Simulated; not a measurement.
# Molecular dynamics, with input and output: CH₉AlN₂O (part 1 of 4)

CH₉AlN₂O, computed with RKS PBE-D4/6-31G*.

It belongs to a series of runs on one base structure; here: dynamics from the highest image of the converged band. Figures and captions count atoms from 1; the log counts them from 0 in places.

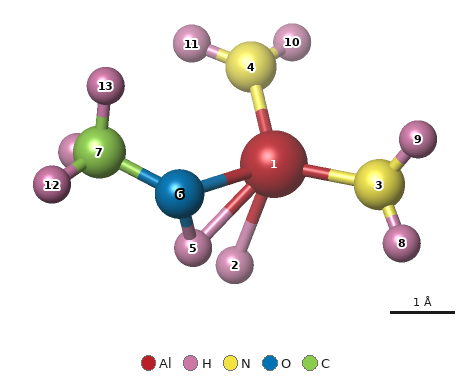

The input geometry (ball-and-stick view, seen at a tilt; atoms are numbered from 1 in the order of the input). Sticks mark near contacts.

The input:
```yaml
crystal:
  periodic: [false, false, false]
  atoms:
    - { symbol: Al, position_ang: [-0.49908, -0.613379, -0.223947] }
    - { symbol: H, position_ang: [0.967334, -1.372916, -0.972523] }
    - { symbol: "N", position_ang: [-1.863715, -1.068225, -1.290808] }
    - { symbol: "N", position_ang: [-0.734387, -0.580383, 1.558725] }
    - { symbol: H, position_ang: [1.154029, -0.306029, -0.997778] }
    - { symbol: O, position_ang: [0.672424, 0.80317, -0.728958] }
    - { symbol: C, position_ang: [1.420943, 1.536836, 0.251364] }
    - { symbol: H, position_ang: [-1.751007, -1.388498, -2.251123] }
    - { symbol: H, position_ang: [-2.828443, -0.785921, -1.123288] }
    - { symbol: H, position_ang: [-1.282422, -1.298231, 2.032007] }
    - { symbol: H, position_ang: [-0.103165, -0.138477, 2.225163] }
    - { symbol: H, position_ang: [2.128322, 2.21077, -0.259997] }
    - { symbol: H, position_ang: [0.727259, 2.139004, 0.860892] }
    - { symbol: H, position_ang: [1.991705, 0.862379, 0.920369] }
basis:
  gaussian: { orbitals: "6-31G*" }
hamiltonian:
  xc: pbe
  dispersion: d4
md:
  timestep: 0.5
  n_steps: 200
  ensemble: nve
  temperature: 100.0
  initial_velocities: maxwell_boltzmann
  seed: 6088
```

Launched with:
```bash
dft run input.yaml --threads 2 --pin off --max-ram 3072MiB --backend cpu --events-out ev --progress --plain --runs-dir out
```

What the program printed:
```
Engine: dft, aarch64-unknown-linux-gnu
Functional definition: PBE
  parameter kappa = 0.804
  parameter beta = 0.06672455060314922
  exchange = pbe_x(kappa = kappa, mu = beta*pi^2/3)
  correlation = pbe_c(beta = beta)
1278 factors; their error is unknown
mean field evaluation 1: about -12776.5172 eV, gradient 1.0e2 eV
mean field evaluation 2: about -12711.6979 eV, gradient 1.8e2 eV
mean field evaluation 4: about -12796.4087 eV, gradient 1.4e1 eV
mean field evaluation 8: about -12796.8149 eV, gradient 3.5e-1 eV
mean field evaluation 16: about -12796.7627 eV, gradient 1.6e-3 eV
mean field -12796.76272559 eV, -470.2723562081 hartree, gradient 6.0e-5 eV, S^2 0.000000; 0 other end points of the search recorded, 0 dependent functions left out
the calculation of the forces begins
reference -12796.76277106 eV, -470.2723578792 hartree; 25, 25 occupied and 72, 72 virtual orbitals, 1278 factors
md step     0: t =     0.00 fs  T =   100.0 K  F+E_penalty+E_count = -12797.01646915 eV  E_kin = 0.155112 eV  conserved = -12796.86135715 eV  (29 SCF iters)
these checks for a lower state are left out or cut short: starts, cluster_reference, orbital_swaps, neighbouring_geometries, increment
1278 factors; their error is unknown
mean field -12796.75999515 eV, -470.2722558663 hartree, gradient 9.8e-6 eV, S^2 0.000000; 0 other end points of the search recorded, 0 dependent functions left out
the calculation of the forces begins
reference -12796.76004064 eV, -470.2722575380 hartree; 25, 25 occupied and 72, 72 virtual orbitals, 1278 factors
md step     1: t =     0.50 fs  T =    98.2 K  F+E_penalty+E_count = -12797.01368610 eV  E_kin = 0.152397 eV  conserved = -12796.86128870 eV  (32 SCF iters)
[... from here on the SCF iterations and repeated set-up lines of each step are left out, up to the last step ...]
md step     2: t =     1.00 fs  T =    93.5 K  F+E_penalty+E_count = -12797.00622533 eV  E_kin = 0.145095 eV  conserved = -12796.86113064 eV  (32 SCF iters)
md step     3: t =     1.50 fs  T =    87.4 K  F+E_penalty+E_count = -12796.99653472 eV  E_kin = 0.135586 eV  conserved = -12796.86094841 eV  (32 SCF iters)
md step     4: t =     2.00 fs  T =    81.7 K  F+E_penalty+E_count = -12796.98746271 eV  E_kin = 0.126654 eV  conserved = -12796.86080868 eV  (32 SCF iters)
md step     5: t =     2.50 fs  T =    77.7 K  F+E_penalty+E_count = -12796.98120605 eV  E_kin = 0.120449 eV  conserved = -12796.86075750 eV  (32 SCF iters)
md step     6: t =     3.00 fs  T =    75.9 K  F+E_penalty+E_count = -12796.97857781 eV  E_kin = 0.117770 eV  conserved = -12796.86080741 eV  (32 SCF iters)
md step     7: t =     3.50 fs  T =    76.0 K  F+E_penalty+E_count = -12796.97880467 eV  E_kin = 0.117869 eV  conserved = -12796.86093534 eV  (32 SCF iters)
md step     8: t =     4.00 fs  T =    76.6 K  F+E_penalty+E_count = -12796.97989394 eV  E_kin = 0.118804 eV  conserved = -12796.86108968 eV  (32 SCF iters)
md step     9: t =     4.50 fs  T =    76.2 K  F+E_penalty+E_count = -12796.97945343 eV  E_kin = 0.118248 eV  conserved = -12796.86120552 eV  (32 SCF iters)
md step    10: t =     5.00 fs  T =    73.8 K  F+E_penalty+E_count = -12796.97571322 eV  E_kin = 0.114487 eV  conserved = -12796.86122655 eV  (32 SCF iters)
md step    11: t =     5.50 fs  T =    69.2 K  F+E_penalty+E_count = -12796.96839710 eV  E_kin = 0.107267 eV  conserved = -12796.86112992 eV  (32 SCF iters)
md step    12: t =     6.00 fs  T =    63.3 K  F+E_penalty+E_count = -12796.95905376 eV  E_kin = 0.098109 eV  conserved = -12796.86094523 eV  (32 SCF iters)
md step    13: t =     6.50 fs  T =    57.9 K  F+E_penalty+E_count = -12796.95057011 eV  E_kin = 0.089818 eV  conserved = -12796.86075229 eV  (32 SCF iters)
md step    14: t =     7.00 fs  T =    55.0 K  F+E_penalty+E_count = -12796.94593211 eV  E_kin = 0.085287 eV  conserved = -12796.86064559 eV  (32 SCF iters)
md step    15: t =     7.50 fs  T =    55.5 K  F+E_penalty+E_count = -12796.94678142 eV  E_kin = 0.086100 eV  conserved = -12796.86068106 eV  (32 SCF iters)
md step    16: t =     8.00 fs  T =    59.1 K  F+E_penalty+E_count = -12796.95257232 eV  E_kin = 0.091733 eV  conserved = -12796.86083979 eV  (32 SCF iters)
md step    17: t =     8.50 fs  T =    64.3 K  F+E_penalty+E_count = -12796.96085521 eV  E_kin = 0.099814 eV  conserved = -12796.86104079 eV  (32 SCF iters)
md step    18: t =     9.00 fs  T =    69.2 K  F+E_penalty+E_count = -12796.96850538 eV  E_kin = 0.107315 eV  conserved = -12796.86119055 eV  (30 SCF iters)
md step    19: t =     9.50 fs  T =    72.2 K  F+E_penalty+E_count = -12796.97315892 eV  E_kin = 0.111927 eV  conserved = -12796.86123235 eV  (32 SCF iters)
md step    20: t =    10.00 fs  T =    72.8 K  F+E_penalty+E_count = -12796.97410906 eV  E_kin = 0.112944 eV  conserved = -12796.86116518 eV  (32 SCF iters)
md step    21: t =    10.50 fs  T =    71.8 K  F+E_penalty+E_count = -12796.97235132 eV  E_kin = 0.111319 eV  conserved = -12796.86103256 eV  (32 SCF iters)
md step    22: t =    11.00 fs  T =    70.3 K  F+E_penalty+E_count = -12796.96992939 eV  E_kin = 0.109034 eV  conserved = -12796.86089547 eV  (31 SCF iters)
md step    23: t =    11.50 fs  T =    69.7 K  F+E_penalty+E_count = -12796.96897866 eV  E_kin = 0.108170 eV  conserved = -12796.86080853 eV  (31 SCF iters)
md step    24: t =    12.00 fs  T =    71.0 K  F+E_penalty+E_count = -12796.97086094 eV  E_kin = 0.110058 eV  conserved = -12796.86080298 eV  (32 SCF iters)
md step    25: t =    12.50 fs  T =    74.0 K  F+E_penalty+E_count = -12796.97566566 eV  E_kin = 0.114786 eV  conserved = -12796.86087933 eV  (32 SCF iters)
md step    26: t =    13.00 fs  T =    78.1 K  F+E_penalty+E_count = -12796.98219592 eV  E_kin = 0.121186 eV  conserved = -12796.86100979 eV  (31 SCF iters)
md step    27: t =    13.50 fs  T =    82.0 K  F+E_penalty+E_count = -12796.98841139 eV  E_kin = 0.127265 eV  conserved = -12796.86114616 eV  (32 SCF iters)
md step    28: t =    14.00 fs  T =    84.4 K  F+E_penalty+E_count = -12796.99219569 eV  E_kin = 0.130962 eV  conserved = -12796.86123337 eV  (32 SCF iters)
md step    29: t =    14.50 fs  T =    84.5 K  F+E_penalty+E_count = -12796.99222433 eV  E_kin = 0.130996 eV  conserved = -12796.86122803 eV  (31 SCF iters)
md step    30: t =    15.00 fs  T =    82.2 K  F+E_penalty+E_count = -12796.98863042 eV  E_kin = 0.127510 eV  conserved = -12796.86111999 eV  (32 SCF iters)
md step    31: t =    15.50 fs  T =    78.8 K  F+E_penalty+E_count = -12796.98313473 eV  E_kin = 0.122187 eV  conserved = -12796.86094748 eV  (32 SCF iters)
md step    32: t =    16.00 fs  T =    75.8 K  F+E_penalty+E_count = -12796.97843202 eV  E_kin = 0.117644 eV  conserved = -12796.86078829 eV  (32 SCF iters)
md step    33: t =    16.50 fs  T =    75.0 K  F+E_penalty+E_count = -12796.97698616 eV  E_kin = 0.116263 eV  conserved = -12796.86072282 eV  (31 SCF iters)
md step    34: t =    17.00 fs  T =    76.7 K  F+E_penalty+E_count = -12796.97981387 eV  E_kin = 0.119030 eV  conserved = -12796.86078431 eV  (31 SCF iters)
md step    35: t =    17.50 fs  T =    80.6 K  F+E_penalty+E_count = -12796.98598610 eV  E_kin = 0.125050 eV  conserved = -12796.86093634 eV  (31 SCF iters)
md step    36: t =    18.00 fs  T =    85.2 K  F+E_penalty+E_count = -12796.99317860 eV  E_kin = 0.132082 eV  conserved = -12796.86109709 eV  (31 SCF iters)
md step    37: t =    18.50 fs  T =    88.8 K  F+E_penalty+E_count = -12796.99892248 eV  E_kin = 0.137734 eV  conserved = -12796.86118850 eV  (31 SCF iters)
md step    38: t =    19.00 fs  T =    90.7 K  F+E_penalty+E_count = -12797.00180504 eV  E_kin = 0.140628 eV  conserved = -12796.86117730 eV  (31 SCF iters)
md step    39: t =    19.50 fs  T =    90.9 K  F+E_penalty+E_count = -12797.00200697 eV  E_kin = 0.140925 eV  conserved = -12796.86108177 eV  (32 SCF iters)
md step    40: t =    20.00 fs  T =    90.3 K  F+E_penalty+E_count = -12797.00104353 eV  E_kin = 0.140091 eV  conserved = -12796.86095278 eV  (31 SCF iters)
md step    41: t =    20.50 fs  T =    90.3 K  F+E_penalty+E_count = -12797.00098238 eV  E_kin = 0.140136 eV  conserved = -12796.86084671 eV  (31 SCF iters)
md step    42: t =    21.00 fs  T =    92.0 K  F+E_penalty+E_count = -12797.00355798 eV  E_kin = 0.142755 eV  conserved = -12796.86080295 eV  (31 SCF iters)
md step    43: t =    21.50 fs  T =    95.9 K  F+E_penalty+E_count = -12797.00953401 eV  E_kin = 0.148700 eV  conserved = -12796.86083414 eV  (31 SCF iters)
md step    44: t =    22.00 fs  T =   101.6 K  F+E_penalty+E_count = -12797.01848761 eV  E_kin = 0.157561 eV  conserved = -12796.86092639 eV  (31 SCF iters)
md step    45: t =    22.50 fs  T =   108.3 K  F+E_penalty+E_count = -12797.02901839 eV  E_kin = 0.167971 eV  conserved = -12796.86104697 eV  (31 SCF iters)
md step    46: t =    23.00 fs  T =   114.8 K  F+E_penalty+E_count = -12797.03926739 eV  E_kin = 0.178113 eV  conserved = -12796.86115475 eV  (31 SCF iters)
md step    47: t =    23.50 fs  T =   120.2 K  F+E_penalty+E_count = -12797.04758022 eV  E_kin = 0.186370 eV  conserved = -12796.86121007 eV  (31 SCF iters)
md step    48: t =    24.00 fs  T =   123.7 K  F+E_penalty+E_count = -12797.05313454 eV  E_kin = 0.191946 eV  conserved = -12796.86118829 eV  (31 SCF iters)
md step    49: t =    24.50 fs  T =   125.9 K  F+E_penalty+E_count = -12797.05631735 eV  E_kin = 0.195224 eV  conserved = -12796.86109327 eV  (32 SCF iters)
md step    50: t =    25.00 fs  T =   127.4 K  F+E_penalty+E_count = -12797.05863835 eV  E_kin = 0.197672 eV  conserved = -12796.86096648 eV  (31 SCF iters)
md step    51: t =    25.50 fs  T =   129.7 K  F+E_penalty+E_count = -12797.06207788 eV  E_kin = 0.201205 eV  conserved = -12796.86087295 eV  (32 SCF iters)
md step    52: t =    26.00 fs  T =   133.6 K  F+E_penalty+E_count = -12797.06808444 eV  E_kin = 0.207217 eV  conserved = -12796.86086717 eV  (31 SCF iters)
md step    53: t =    26.50 fs  T =   139.1 K  F+E_penalty+E_count = -12797.07675175 eV  E_kin = 0.215796 eV  conserved = -12796.86095577 eV  (30 SCF iters)
md step    54: t =    27.00 fs  T =   145.5 K  F+E_penalty+E_count = -12797.08672544 eV  E_kin = 0.225636 eV  conserved = -12796.86108966 eV  (30 SCF iters)
md step    55: t =    27.50 fs  T =   151.3 K  F+E_penalty+E_count = -12797.09595173 eV  E_kin = 0.234758 eV  conserved = -12796.86119348 eV  (31 SCF iters)
md step    56: t =    28.00 fs  T =   155.8 K  F+E_penalty+E_count = -12797.10281561 eV  E_kin = 0.241602 eV  conserved = -12796.86121376 eV  (30 SCF iters)
md step    57: t =    28.50 fs  T =   158.5 K  F+E_penalty+E_count = -12797.10697368 eV  E_kin = 0.245829 eV  conserved = -12796.86114467 eV  (30 SCF iters)
md step    58: t =    29.00 fs  T =   160.2 K  F+E_penalty+E_count = -12797.10946132 eV  E_kin = 0.248436 eV  conserved = -12796.86102505 eV  (30 SCF iters)
md step    59: t =    29.50 fs  T =   161.9 K  F+E_penalty+E_count = -12797.11211304 eV  E_kin = 0.251200 eV  conserved = -12796.86091275 eV  (29 SCF iters)
md step    60: t =    30.00 fs  T =   164.9 K  F+E_penalty+E_count = -12797.11667514 eV  E_kin = 0.255820 eV  conserved = -12796.86085555 eV  (31 SCF iters)
md step    61: t =    30.50 fs  T =   169.7 K  F+E_penalty+E_count = -12797.12405567 eV  E_kin = 0.263183 eV  conserved = -12796.86087294 eV  (31 SCF iters)
md step    62: t =    31.00 fs  T =   176.0 K  F+E_penalty+E_count = -12797.13400722 eV  E_kin = 0.273055 eV  conserved = -12796.86095213 eV  (31 SCF iters)
md step    63: t =    31.50 fs  T =   183.3 K  F+E_penalty+E_count = -12797.14530679 eV  E_kin = 0.284248 eV  conserved = -12796.86105890 eV  (32 SCF iters)
md step    64: t =    32.00 fs  T =   190.3 K  F+E_penalty+E_count = -12797.15628050 eV  E_kin = 0.295126 eV  conserved = -12796.86115413 eV  (31 SCF iters, 3 dispersion substeps)
md step    65: t =    32.50 fs  T =   196.1 K  F+E_penalty+E_count = -12797.16542051 eV  E_kin = 0.304213 eV  conserved = -12796.86120768 eV  (32 SCF iters)
md step    66: t =    33.00 fs  T =   200.3 K  F+E_penalty+E_count = -12797.17187204 eV  E_kin = 0.310667 eV  conserved = -12796.86120542 eV  (31 SCF iters, 3 dispersion substeps)
md step    67: t =    33.50 fs  T =   202.8 K  F+E_penalty+E_count = -12797.17567382 eV  E_kin = 0.314524 eV  conserved = -12796.86114958 eV  (31 SCF iters, 3 dispersion substeps)
md step    68: t =    34.00 fs  T =   204.2 K  F+E_penalty+E_count = -12797.17772607 eV  E_kin = 0.316667 eV  conserved = -12796.86105940 eV  (31 SCF iters, 3 dispersion substeps)
md step    69: t =    34.50 fs  T =   205.3 K  F+E_penalty+E_count = -12797.17947577 eV  E_kin = 0.318505 eV  conserved = -12796.86097081 eV  (31 SCF iters, 3 dispersion substeps)
md step    70: t =    35.00 fs  T =   207.2 K  F+E_penalty+E_count = -12797.18233727 eV  E_kin = 0.321409 eV  conserved = -12796.86092819 eV  (31 SCF iters, 3 dispersion substeps)
md step    71: t =    35.50 fs  T =   210.2 K  F+E_penalty+E_count = -12797.18700608 eV  E_kin = 0.326045 eV  conserved = -12796.86096061 eV  (31 SCF iters, 3 dispersion substeps)
md step    72: t =    36.00 fs  T =   214.0 K  F+E_penalty+E_count = -12797.19302401 eV  E_kin = 0.331966 eV  conserved = -12796.86105804 eV  (30 SCF iters, 3 dispersion substeps)
md step    73: t =    36.50 fs  T =   217.8 K  F+E_penalty+E_count = -12797.19894076 eV  E_kin = 0.337771 eV  conserved = -12796.86117010 eV  (32 SCF iters, 3 dispersion substeps)
md step    74: t =    37.00 fs  T =   220.4 K  F+E_penalty+E_count = -12797.20307441 eV  E_kin = 0.341839 eV  conserved = -12796.86123579 eV  (31 SCF iters, 3 dispersion substeps)
md step    75: t =    37.50 fs  T =   221.3 K  F+E_penalty+E_count = -12797.20443840 eV  E_kin = 0.343219 eV  conserved = -12796.86121923 eV  (31 SCF iters, 3 dispersion substeps)
md step    76: t =    38.00 fs  T =   220.6 K  F+E_penalty+E_count = -12797.20328730 eV  E_kin = 0.342158 eV  conserved = -12796.86112913 eV  (31 SCF iters, 3 dispersion substeps)
md step    77: t =    38.50 fs  T =   219.2 K  F+E_penalty+E_count = -12797.20099601 eV  E_kin = 0.339987 eV  conserved = -12796.86100880 eV  (32 SCF iters, 3 dispersion substeps)
md step    78: t =    39.00 fs  T =   218.2 K  F+E_penalty+E_count = -12797.19940416 eV  E_kin = 0.338493 eV  conserved = -12796.86091071 eV  (29 SCF iters, 3 dispersion substeps)
md step    79: t =    39.50 fs  T =   218.6 K  F+E_penalty+E_count = -12797.20001033 eV  E_kin = 0.339139 eV  conserved = -12796.86087119 eV  (31 SCF iters, 3 dispersion substeps)
md step    80: t =    40.00 fs  T =   220.8 K  F+E_penalty+E_count = -12797.20340822 eV  E_kin = 0.342512 eV  conserved = -12796.86089634 eV  (30 SCF iters, 3 dispersion substeps)
md step    81: t =    40.50 fs  T =   224.5 K  F+E_penalty+E_count = -12797.20918322 eV  E_kin = 0.348219 eV  conserved = -12796.86096404 eV  (31 SCF iters, 3 dispersion substeps)
md step    82: t =    41.00 fs  T =   229.0 K  F+E_penalty+E_count = -12797.21624664 eV  E_kin = 0.355208 eV  conserved = -12796.86103827 eV  (31 SCF iters, 3 dispersion substeps)
md step    83: t =    41.50 fs  T =   233.6 K  F+E_penalty+E_count = -12797.22339315 eV  E_kin = 0.362306 eV  conserved = -12796.86108750 eV  (32 SCF iters, 3 dispersion substeps)
md step    84: t =    42.00 fs  T =   237.7 K  F+E_penalty+E_count = -12797.22979983 eV  E_kin = 0.368702 eV  conserved = -12796.86109755 eV  (31 SCF iters, 3 dispersion substeps)
md step    85: t =    42.50 fs  T =   241.2 K  F+E_penalty+E_count = -12797.23526449 eV  E_kin = 0.374192 eV  conserved = -12796.86107265 eV  (32 SCF iters, 3 dispersion substeps)
md step    86: t =    43.00 fs  T =   244.4 K  F+E_penalty+E_count = -12797.24015677 eV  E_kin = 0.379129 eV  conserved = -12796.86102771 eV  (32 SCF iters, 3 dispersion substeps)
md step    87: t =    43.50 fs  T =   247.7 K  F+E_penalty+E_count = -12797.24519203 eV  E_kin = 0.384212 eV  conserved = -12796.86097997 eV  (32 SCF iters, 3 dispersion substeps)
md step    88: t =    44.00 fs  T =   251.6 K  F+E_penalty+E_count = -12797.25114436 eV  E_kin = 0.390195 eV  conserved = -12796.86094891 eV  (32 SCF iters, 3 dispersion substeps)
md step    89: t =    44.50 fs  T =   256.3 K  F+E_penalty+E_count = -12797.25852698 eV  E_kin = 0.397573 eV  conserved = -12796.86095426 eV  (31 SCF iters, 3 dispersion substeps)
md step    90: t =    45.00 fs  T =   261.9 K  F+E_penalty+E_count = -12797.26728187 eV  E_kin = 0.406276 eV  conserved = -12796.86100634 eV  (30 SCF iters, 3 dispersion substeps)
md step    91: t =    45.50 fs  T =   267.9 K  F+E_penalty+E_count = -12797.27663645 eV  E_kin = 0.415545 eV  conserved = -12796.86109143 eV  (31 SCF iters, 3 dispersion substeps)
md step    92: t =    46.00 fs  T =   273.4 K  F+E_penalty+E_count = -12797.28532224 eV  E_kin = 0.424149 eV  conserved = -12796.86117345 eV  (30 SCF iters, 3 dispersion substeps)
md step    93: t =    46.50 fs  T =   277.8 K  F+E_penalty+E_count = -12797.29212634 eV  E_kin = 0.430913 eV  conserved = -12796.86121361 eV  (30 SCF iters, 3 dispersion substeps)
md step    94: t =    47.00 fs  T =   280.6 K  F+E_penalty+E_count = -12797.29646765 eV  E_kin = 0.435271 eV  conserved = -12796.86119695 eV  (30 SCF iters, 3 dispersion substeps)
md step    95: t =    47.50 fs  T =   282.0 K  F+E_penalty+E_count = -12797.29862348 eV  E_kin = 0.437483 eV  conserved = -12796.86114006 eV  (30 SCF iters, 3 dispersion substeps)
md step    96: t =    48.00 fs  T =   282.6 K  F+E_penalty+E_count = -12797.29947972 eV  E_kin = 0.438401 eV  conserved = -12796.86107891 eV  (30 SCF iters, 3 dispersion substeps)
md step    97: t =    48.50 fs  T =   283.0 K  F+E_penalty+E_count = -12797.29998417 eV  E_kin = 0.438938 eV  conserved = -12796.86104651 eV  (30 SCF iters, 3 dispersion substeps)
md step    98: t =    49.00 fs  T =   283.4 K  F+E_penalty+E_count = -12797.30063938 eV  E_kin = 0.439584 eV  conserved = -12796.86105563 eV  (31 SCF iters, 3 dispersion substeps)
md step    99: t =    49.50 fs  T =   283.8 K  F+E_penalty+E_count = -12797.30130604 eV  E_kin = 0.440212 eV  conserved = -12796.86109373 eV  (31 SCF iters, 3 dispersion substeps)
md step   100: t =    50.00 fs  T =   283.8 K  F+E_penalty+E_count = -12797.30139072 eV  E_kin = 0.440258 eV  conserved = -12796.86113255 eV  (30 SCF iters, 3 dispersion substeps)
md step   101: t =    50.50 fs  T =   283.1 K  F+E_penalty+E_count = -12797.30027527 eV  E_kin = 0.439130 eV  conserved = -12796.86114557 eV  (31 SCF iters, 3 dispersion substeps)
md step   102: t =    51.00 fs  T =   281.5 K  F+E_penalty+E_count = -12797.29772419 eV  E_kin = 0.436601 eV  conserved = -12796.86112333 eV  (31 SCF iters, 3 dispersion substeps)
md step   103: t =    51.50 fs  T =   279.1 K  F+E_penalty+E_count = -12797.29403885 eV  E_kin = 0.432962 eV  conserved = -12796.86107681 eV  (30 SCF iters, 3 dispersion substeps)
md step   104: t =    52.00 fs  T =   276.5 K  F+E_penalty+E_count = -12797.28990344 eV  E_kin = 0.428877 eV  conserved = -12796.86102667 eV  (31 SCF iters, 3 dispersion substeps)
md step   105: t =    52.50 fs  T =   274.1 K  F+E_penalty+E_count = -12797.28607602 eV  E_kin = 0.425087 eV  conserved = -12796.86098880 eV  (30 SCF iters, 3 dispersion substeps)
```

Run time: the PBE-D4/6-31G* dynamics run behind this (14 atoms in its input) took 8.4 min of wall time on 2 threads of Arm Neoverse V1, with a peak memory of 0.14 GiB. The host was shared, so the time is rough. The program was a development build.
